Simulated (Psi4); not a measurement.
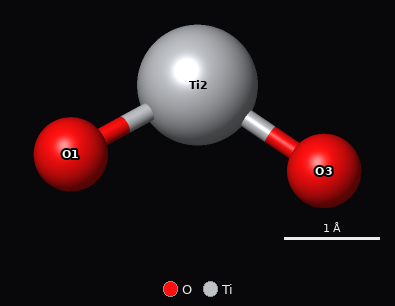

**Figure 1.** The structure (ball-and-stick view, seen at an oblique angle; atoms are numbered from 1 in the order of the input). Sticks mark near contacts. Bond lengths as drawn: O–Ti 1.63 Å.

**Single-point calculation, with input and output: TiO2 (charge +1)**

TiO2, charge +1, multiplicity 2, computed with MP2/aug-cc-pVDZ, UHF (Psi4 1.11).

The geometry is that of the parent species in another charge or spin state. The geometry comes from this level: PBE0-D4/def2-TZVP.

### Input file (o2ti.dat)
```
memory 1.6 GB

molecule {
  1 2
  O
  Ti 1 r2
  O 2 r3 1 a3

  r2 = 1.627648
  r3 = 1.627571
  a3 = 111.7805
  units angstrom
  symmetry c1
  no_reorient
  no_com
}

set {
  reference       uhf
  puream          true
  e_convergence   1e-09
  d_convergence   1e-08
  scf_type        pk
  num_frozen_docc 7
  mp2_type        conv
  maxiter         100
}

result, w = energy("mp2/aug-cc-pVDZ", return_wfn=True)
```

Machine: 1 thread of Intel Xeon (Granite Rapids), 12 GiB of memory available, shared host.

Launch command:
```bash
psi4 -i o2ti.dat -o o2ti.out -n 1
```

### What the program printed
```
Psi4 1.11 release

   => Loading Basis Set <=

    Name: AUG-CC-PVDZ
    Role: ORBITAL
    Keyword: BASIS

         ---------------------------------------------------------
                                   SCF
                              UHF Reference
                        1 Threads,   1525 MiB Core
         ---------------------------------------------------------

  ==> Geometry <==

    Molecular point group: c1
    Full point group: Cs

    Geometry (in Angstrom), charge = 1, multiplicity = 2:

       Center              X                  Y                   Z               Mass
    ------------   -----------------  -----------------  -----------------  -----------------
         O           -0.302415608232     1.422806772632     0.000000000000    15.994914619570
         TI          -0.302415608232    -0.204841227368     0.000000000000    47.947941980000
         O            1.208966620367    -0.808754399203     0.000000000000    15.994914619570

  Running in c1 symmetry.

  Rotational constants: A =      1.05458  B =      0.29018  C =      0.22756 [cm^-1]
  Rotational constants: A =  31615.64434  B =   8699.23319  C =   6822.09347 [MHz]
  Nuclear repulsion =  127.009911130306875

  Charge       = 1
  Multiplicity = 2
  Electrons    = 37
  Nalpha       = 19
  Nbeta        = 18

  ==> Algorithm <==

  SCF Algorithm Type is PK.
  DIIS enabled.
  MOM disabled.
  Fractional occupation disabled.
  Guess Type is SAD.
  Energy threshold   = 1.00e-09
  Density threshold  = 1.00e-08
  Integral threshold = 1.00e-12

  ==> Primary Basis <==

  Basis Set: AUG-CC-PVDZ
    Blend: AUG-CC-PVDZ
    Number of shells: 37
    Number of basis functions: 105
    Number of Cartesian functions: 119
    Spherical Harmonics?: true
    Max angular momentum: 3

  ==> Integral Setup <==

  Using in-core PK algorithm.
   Calculation information:
      Number of atoms:                   3
      Number of AO shells:              37
      Number of primitives:            228
      Number of atomic orbitals:       119
      Number of basis functions:       105

      Integral cutoff                 1.00e-12
      Number of threads:                 1

  Performing in-core PK
  Using 30974790 doubles for integral storage.
  We computed 247265 shell quartets total.
  Whereas there are 247456 unique shell quartets.

  ==> DiskJK: Disk-Based J/K Matrices <==

    J tasked:                  Yes
    K tasked:                  Yes
    wK tasked:                  No
    Memory [MiB]:             1144
    Schwarz Cutoff:          1E-12

  Minimum eigenvalue in the overlap matrix is 5.0724847393E-05.
  Reciprocal condition number of the overlap matrix is 9.4416724160E-06.
    Using symmetric orthogonalization.

  ==> Pre-Iterations <==

  SCF Guess: Superposition of Atomic Densities via on-the-fly atomic UHF (no occupation information).

   -------------------------
    Irrep   Nso     Nmo
   -------------------------
     A        105     105
   -------------------------
    Total     105     105
   -------------------------

  ==> Iterations <==

                        Total Energy        Delta E     RMS |[F,P]|

   @UHF iter SAD:  -996.47834967296410   -9.96478e+02   0.00000e+00
   @UHF iter   1:  -997.31277080877555   -8.34421e-01   9.17221e-03 ADIIS/DIIS
   @UHF iter   2:  -995.19453604032117    2.11823e+00   2.79444e-02 ADIIS/DIIS
   @UHF iter   3:  -997.77394719473750   -2.57941e+00   3.19895e-03 ADIIS/DIIS
   @UHF iter   4:  -997.82442869399983   -5.04815e-02   8.75188e-04 ADIIS/DIIS
   @UHF iter   5:  -997.83822667747143   -1.37980e-02   5.75131e-04 ADIIS/DIIS
   @UHF iter   6:  -997.85222010827101   -1.39934e-02   3.59275e-04 ADIIS/DIIS
   @UHF iter   7:  -997.85890289838994   -6.68279e-03   1.85764e-04 ADIIS/DIIS
   @UHF iter   8:  -997.86032234739719   -1.41945e-03   1.02181e-04 ADIIS/DIIS
   @UHF iter   9:  -997.86080577622295   -4.83429e-04   8.47464e-05 DIIS
   @UHF iter  10:  -997.86121732671040   -4.11550e-04   7.73669e-05 DIIS
   @UHF iter  11:  -997.86208826060840   -8.70934e-04   6.28325e-05 DIIS
   @UHF iter  12:  -997.86309003441033   -1.00177e-03   4.44268e-05 DIIS
   @UHF iter  13:  -997.86325027197586   -1.60238e-04   3.45681e-05 DIIS
   @UHF iter  14:  -997.86337436094118   -1.24089e-04   2.52657e-05 DIIS
   @UHF iter  15:  -997.86349397465165   -1.19614e-04   2.67309e-05 DIIS
   @UHF iter  16:  -997.86353370155905   -3.97269e-05   1.24068e-05 DIIS
   @UHF iter  17:  -997.86355611251838   -2.24110e-05   9.63458e-06 DIIS
   @UHF iter  18:  -997.86356006462336   -3.95210e-06   3.17256e-06 DIIS
   @UHF iter  19:  -997.86356054560417   -4.80981e-07   1.38250e-06 DIIS
   @UHF iter  20:  -997.86356060515755   -5.95534e-08   9.27000e-07 DIIS
   @UHF iter  21:  -997.86356063321921   -2.80617e-08   4.46485e-07 DIIS
   @UHF iter  22:  -997.86356064247741   -9.25820e-09   2.29646e-07 DIIS
   @UHF iter  23:  -997.86356064530491   -2.82751e-09   1.19311e-07 DIIS
   @UHF iter  24:  -997.86356064593258   -6.27665e-10   5.17751e-08 DIIS
   @UHF iter  25:  -997.86356064609470   -1.62117e-10   2.71919e-08 DIIS
   @UHF iter  26:  -997.86356064612289   -2.81943e-11   1.54701e-08 DIIS
   @UHF iter  27:  -997.86356064612926   -6.36646e-12   1.19745e-08 DIIS
   @UHF iter  28:  -997.86356064613517   -5.91172e-12   1.06403e-08 DIIS
   @UHF iter  29:  -997.86356064614620   -1.10276e-11   9.38050e-09 DIIS
  Energy and wave function converged.

  ==> Post-Iterations <==

   @Spin Contamination Metric:   5.882620723E-01
   @S^2 Expected:                7.500000000E-01
   @S^2 Observed:                1.338262072E+00
   @S   Expected:                5.000000000E-01
   @S   Observed:                5.000000000E-01

    Orbital Energies [Eh]
    ---------------------

    Alpha Occupied:

       1A   -183.638348     2A    -21.796291     3A    -20.866824
       4A    -20.866809     5A    -18.172598     6A    -18.160311
       7A    -18.160249     8A     -3.202509     9A     -2.152503
      10A     -2.134744    11A     -2.120315    12A     -1.563613
      13A     -1.540258    14A     -0.915484    15A     -0.857672
      16A     -0.828677    17A     -0.814830    18A     -0.801555
      19A     -0.801502

    Alpha Virtual:

      20A     -0.221622    21A     -0.163597    22A     -0.154519
      23A     -0.119592    24A     -0.089992    25A     -0.085998
      26A     -0.080979    27A     -0.071875    28A     -0.063350
      29A     -0.049531    30A     -0.049265    31A     -0.047666
      32A     -0.046377    33A     -0.041489    34A     -0.038907
      35A     -0.020900    36A     -0.014027    37A     -0.005091
      38A      0.034788    39A      0.042402    40A      0.043265
      41A      0.046553    42A      0.052229    43A      0.065307
      44A      0.067744    45A      0.116855    46A      0.128093
      47A      0.130428    48A      0.137421    49A      0.137650
      50A      0.141132    51A      0.149330    52A      0.151928
      53A      0.155472    54A      0.219723    55A      0.244346
      56A      0.261301    57A      0.264844    58A      0.297394
      59A      0.319011    60A      0.426356    61A      0.456090
      62A      0.611478    63A      0.655532    64A      0.694241
      65A      0.722431    66A      0.764312    67A      0.836970
      68A      0.843540    69A      0.865868    70A      0.890745
      71A      0.906051    72A      0.930930    73A      0.976105
      74A      0.976527    75A      1.031725    76A      1.045714
      77A      1.093125    78A      1.186359    79A      1.223873
      80A      1.242011    81A      1.245027    82A      1.245707
      83A      1.372069    84A      1.484331    85A      1.540109
      86A      1.656717    87A      1.746386    88A      1.811425
      89A      1.832099    90A      1.920203    91A      2.039927
      92A      2.213643    93A      2.223401    94A      2.516567
      95A      2.638551    96A      3.318250    97A      3.348886
      98A      3.355190    99A      3.369464   100A      3.406267
     101A      3.443279   102A      3.458002   103A      3.467037
     104A      3.754882   105A      3.827749

    Beta Occupied:

       1A   -183.637758     2A    -21.810389     3A    -20.825315
       4A    -20.825295     5A    -18.178941     6A    -18.177838
       7A    -18.177318     8A     -3.257570     9A     -2.229211
      10A     -2.207197    11A     -2.160749    12A     -1.408161
      13A     -1.388826    14A     -0.781194    15A     -0.754533
      16A     -0.754334    17A     -0.733727    18A     -0.714922

    Beta Virtual:

      19A     -0.231917    20A     -0.189920    21A     -0.188228
      22A     -0.178286    23A     -0.109256    24A     -0.091524
      25A     -0.090769    26A     -0.089727    27A     -0.073482
      28A     -0.061305    29A     -0.057855    30A     -0.050287
      31A     -0.049576    32A     -0.046734    33A     -0.042366
      34A     -0.038273    35A     -0.027665    36A     -0.012701
      37A     -0.006872    38A      0.017502    39A      0.038086
      40A      0.040045    41A      0.044898    42A      0.063139
      43A      0.068727    44A      0.079629    45A      0.127733
      46A      0.130705    47A      0.136848    48A      0.137856
      49A      0.141971    50A      0.146644    51A      0.153114
      52A      0.157402    53A      0.179542    54A      0.223869
      55A      0.244161    56A      0.260510    57A      0.276235
      58A      0.302018    59A      0.318097    60A      0.442874
      61A      0.451668    62A      0.606065    63A      0.645916
      64A      0.690220    65A      0.692740    66A      0.769032
      67A      0.848481    68A      0.863616    69A      0.867752
      70A      0.898783    71A      0.920128    72A      0.957114
      73A      0.977331    74A      0.983771    75A      1.049815
      76A      1.077795    77A      1.089658    78A      1.188396
      79A      1.260930    80A      1.268566    81A      1.269418
      82A      1.347235    83A      1.360189    84A      1.525881
      85A      1.571168    86A      1.662574    87A      1.747756
      88A      1.822927    89A      1.865785    90A      1.915840
      91A      2.039243    92A      2.204149    93A      2.224896
      94A      2.516674    95A      2.646392    96A      3.408779
      97A      3.442526    98A      3.449759    99A      3.460529
     100A      3.472633   101A      3.484845   102A      3.488737
     103A      3.547339   104A      3.790170   105A      3.865552

    Final Occupation by Irrep:
              A
    DOCC [    18 ]
    SOCC [     1 ]
    NA   [    19 ]
    NB   [    18 ]

  @UHF Final Energy:  -997.86356064614620

   => Energetics <=

    Nuclear Repulsion Energy =            127.0099111303068753
    One-Electron Energy =               -1612.3285785045945886
    Two-Electron Energy =                 487.4551067281416294
    Total Energy =                       -997.8635606461461975

  UHF NO Occupations:
  HONO-2 :   17  A 1.9924519
  HONO-1 :   18  A 1.6765646
  HONO-0 :   19  A 1.0000000
  LUNO+0 :   20  A 0.3234354
  LUNO+1 :   21  A 0.0075481
  LUNO+2 :   22  A 0.0054845
  LUNO+3 :   23  A 0.0037534

Computation Completed

Properties will be evaluated at   0.000000,   0.000000,   0.000000 [a0]

Properties computed using the SCF density matrix

 Multipole Moments:

 ------------------------------------------------------------------------------------
     Multipole            Electronic (a.u.)      Nuclear  (a.u.)        Total (a.u.)
 ------------------------------------------------------------------------------------

 L = 1.  Multiply by 2.5417464519 to convert [e a0] to [Debye]
 Dipole X            :         -3.0237697            1.1324462           -1.8913235
 Dipole Y            :         -2.0481777            0.7670625           -1.2811152
 Dipole Z            :         -0.0000000            0.0000000           -0.0000000
 Magnitude           :                                                    2.2843732

 ------------------------------------------------------------------------------------

	total time  =         55 seconds =       0.92 minutes
 MINTS: Wrapper to libmints.

   Calculation information:
      Number of threads:                 1
      Number of atoms:                   3
      Number of AO shells:              37
      Number of SO shells:              37
      Number of primitives:            228
      Number of atomic orbitals:       119
      Number of basis functions:       105

      Number of irreps:                  1
      Integral cutoff                 1.00e-12
      Number of functions per irrep: [ 105 ]

 OEINTS: Overlap, kinetic, potential, dipole, and quadrupole integrals
         stored in file 35.

      Computing two-electron integrals...done
      Computed 6172785 non-zero two-electron integrals.
        Stored in file 33.

  Module OCC Options:
  ----------------------------------------------------------------------------
  ACTIVE                        => (empty)
  BASIS_RELATIVISTIC            => (empty)
  BENCH                         => (empty)
  CACHELEVEL                    => (empty)
  CCL_ENERGY                    => (empty)
  CC_MAXITER                    => (empty)
  CC_TYPE                       => (empty)
  CEPA_OS_SCALE                 => (empty)
  CEPA_SOS_SCALE                => (empty)
  CEPA_SS_SCALE                 => (empty)
  CEPA_TYPE                     => (empty)
  CI_TYPE                       => (empty)
  CUBEPROP_BASIS_FUNCTIONS      => (empty)
  CUBEPROP_FILEPATH             => (empty)
  CUBEPROP_ISOCONTOUR_THRESHOLD => (empty)
  CUBEPROP_ORBITALS             => (empty)
  CUBEPROP_TASKS                => (empty)
  CUBIC_BASIS_TOLERANCE         => (empty)
  CUBIC_BLOCK_MAX_POINTS        => (empty)
  CUBIC_GRID_OVERAGE            => (empty)
  CUBIC_GRID_SPACING            => (empty)
  CUTOFF                        => (empty)
  DDX                           => (empty)
  DEBUG                         => (empty)
  DERTYPE                       => (empty)
  DF_BASIS_CC                   => (empty)
  DIE_IF_NOT_CONVERGED          => (empty)
  DIIS_MAX_VECS                 => (empty)
  DIIS_MIN_VECS                 => (empty)
  DKH_ORDER                     => (empty)
  DOCC                          => (empty)
  DO_DIIS                       => (empty)
  DO_LEVEL_SHIFT                => (empty)
  DO_SCS                        => (empty)
  DO_SOS                        => (empty)
  E3_SCALE                      => (empty)
  EA_POLES                      => (empty)
  EKT_EA                        => (empty)
  EKT_IP                        => (empty)
  EP_EA_POLES                   => (empty)
  EP_IP_POLES                   => (empty)
  EP_MAXITER                    => (empty)
  EXTERNAL_POTENTIAL_SYMMETRY   => (empty)
  E_CONVERGENCE                 => 1e-09           !
  FREEZE_CORE                   => (empty)
  FREEZE_CORE_POLICY            => (empty)
  FROZEN_DOCC                   => (empty)
  FROZEN_UOCC                   => (empty)
  INTEGRAL_PACKAGE              => (empty)
  IP_POLES                      => (empty)
  LEVEL_SHIFT                   => (empty)
  LITERAL_CFOUR                 => (empty)
  LS_THC_BASIS_TOLERANCE        => (empty)
  LS_THC_DF                     => (empty)
  LS_THC_PRUNING_SCHEME         => (empty)
  LS_THC_RADIAL_POINTS          => (empty)
  LS_THC_SPHERICAL_POINTS       => (empty)
  LS_THC_S_EPSILON              => (empty)
  LS_THC_WEIGHTS_TOLERANCE      => (empty)
  MAT_NUM_COLUMN_PRINT          => (empty)
  MAX_MOGRAD_CONVERGENCE        => (empty)
  MAX_RADIAL_MOMENT             => (empty)
  MBIS_D_CONVERGENCE            => (empty)
  MBIS_MAXITER                  => (empty)
  MBIS_PRUNING_SCHEME           => (empty)
  MBIS_RADIAL_POINTS            => (empty)
  MBIS_SPHERICAL_POINTS         => (empty)
  MOGRAD_DAMPING                => (empty)
  MOLDEN_WITH_VIRTUAL           => (empty)
  MO_MAXITER                    => (empty)
  MO_READ                       => (empty)
  MO_STEP_MAX                   => (empty)
  MO_WRITE                      => (empty)
  MP2_OS_SCALE                  => (empty)
  MP2_SOS_SCALE                 => (empty)
  MP2_SOS_SCALE2                => (empty)
  MP2_SS_SCALE                  => (empty)
  MP2_TYPE                      => CONV            !
  MP_TYPE                       => (empty)
  NAT_ORBS                      => (empty)
  NUM_FROZEN_DOCC               => 7               !
  NUM_FROZEN_UOCC               => (empty)
  NUM_GPUS                      => (empty)
  OCC_ORBS_PRINT                => (empty)
  OEPROP                        => (empty)
  OPT_METHOD                    => (empty)
  ORBITAL_OPTIMIZER_PACKAGE     => (empty)
  ORB_OPT                       => FALSE           !
  ORB_RESP_SOLVER               => (empty)
  ORTH_TYPE                     => (empty)
  OS_SCALE                      => (empty)
  PARENT_SYMMETRY               => (empty)
  PCG_BETA_TYPE                 => (empty)
  PCG_CONVERGENCE               => (empty)
  PCG_MAXITER                   => (empty)
  PCM                           => (empty)
  PE                            => (empty)
  PRINT                         => (empty)
  PRINT_NOONS                   => (empty)
  PROPERTIES                    => (empty)
  PROPERTIES_ORIGIN             => (empty)
  PUREAM                        => TRUE            !
  QC_MODULE                     => (empty)
  RAS1                          => (empty)
  RAS2                          => (empty)
  RAS3                          => (empty)
  RAS4                          => (empty)
  RELATIVISTIC                  => (empty)
  RELAXED                       => (empty)
  REMP_A                        => (empty)
  RESTRICTED_DOCC               => (empty)
  RESTRICTED_UOCC               => (empty)
  RMS_MOGRAD_CONVERGENCE        => (empty)
  R_CONVERGENCE                 => (empty)
  SCF_TYPE                      => PK              !
  SCREENING                     => (empty)
  SCS_TYPE                      => (empty)
  SOCC                          => (empty)
  SOS_TYPE                      => (empty)
  SPIN_SCALE_TYPE               => NONE            !
  SS_SCALE                      => (empty)
  SYMMETRIZE                    => (empty)
  TPDM_ABCD_TYPE                => (empty)
  WFN                           => (empty)
  WFN_TYPE                      => OMP2            !
  WRITER_FILE_LABEL             => (empty)
  ZORA_BASIS_TOLERANCE          => (empty)
  ZORA_NR_DEBUG                 => (empty)
  ZORA_PRUNING_SCHEME           => (empty)
  ZORA_RADIAL_POINTS            => (empty)
  ZORA_SPHERICAL_POINTS         => (empty)

 ==============================================================================
 ==============================================================================
 ==============================================================================

                             MP2

 ==============================================================================
 ==============================================================================
 ==============================================================================

	MO spaces per irreps...

	IRREP   FC   AOCC  BOCC  AVIR    BVIR  FV
	==========================================
	   A     7    12    11    86     87     0
	==========================================

	Computing MP2 energy using SCF MOs (Canonical MP2)...
	==============================================================================
	Nuclear Repulsion Energy (a.u.)    :   127.00991113030688
	SCF Energy (a.u.)                  :  -997.86356064614620
	REF Energy (a.u.)                  :  -997.86356064614620
	Alpha-Alpha Contribution (a.u.)    :    -0.09540915996634
	Alpha-Beta Contribution (a.u.)     :    -0.44540101735028
	Beta-Beta Contribution (a.u.)      :    -0.10166933276745
	Scaled_SS Correlation Energy (a.u.):    -0.06569283091126
	Scaled_OS Correlation Energy (a.u.):    -0.53448122082033
	SCS-MP2 Total Energy (a.u.)        :  -998.46373469787784
	SOS-MP2 Total Energy (a.u.)        :  -998.39804186696654
	SCSN-MP2 Total Energy (a.u.)       :  -998.21041879335769
	SCS-MP2-VDW Total Energy (a.u.)    :  -998.53221319472141
	SOS-PI-MP2 Total Energy (a.u.)     :  -998.48712207043661
	MP2 Correlation Energy (a.u.)      :    -0.64247951008407
	MP2 Total Energy (a.u.)            :  -998.50604015623026
	==============================================================================

	total time  =          2 seconds =       0.03 minutes

    Psi4 run time: 0:01:33.91
```

### Summary

```tsv
quantity	value
outcome	converged
total energy	−998.506040 hartree
SCF energy	−997.863561 hartree
MP2 energy	−998.506040 hartree
correlation energy	−0.642480 hartree
basis functions	105
⟨S²⟩	1.338
wall time	95 s
peak memory	1.4 GiB
```

### Remarks

Further notes kept with the run: spin contaminated. ⟨S²⟩ is 1.34 against 0.75 for a pure state: the solution is spin-contaminated.
